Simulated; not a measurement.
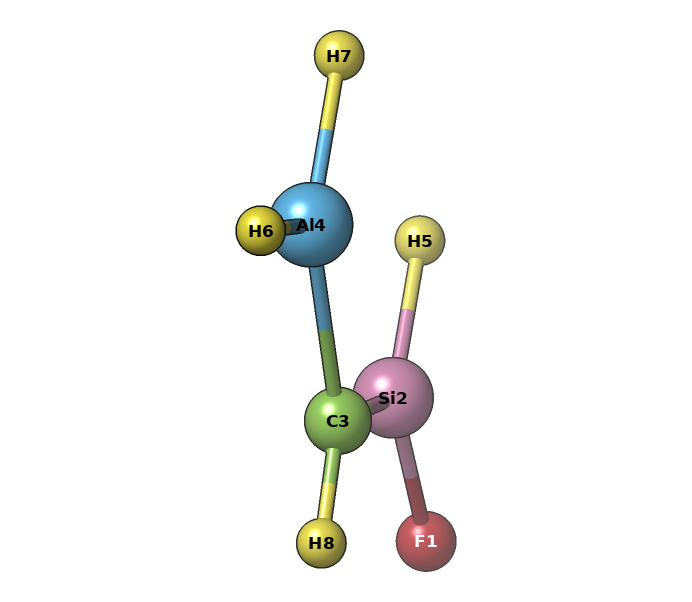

Si2 lies behind C3. The molecule seen a little off the C3–Si2 bond, C3 in front. Distant atoms are faded towards the background colour. The computed structure is the end point of a PBE-D4/def2-SVP optimisation. No frequency run is at hand to confirm it as a minimum.

### What is the torsion angle Al4–C3–Si2–F1? The sign is positive where the front bond must turn clockwise to cover the back bond.

179°, antiperiplanar (anti).

Cost: the run behind this (8 atoms in its input) took 9 s on 2 threads of AMD EPYC 9R45. The host was shared, and the program was a development build.
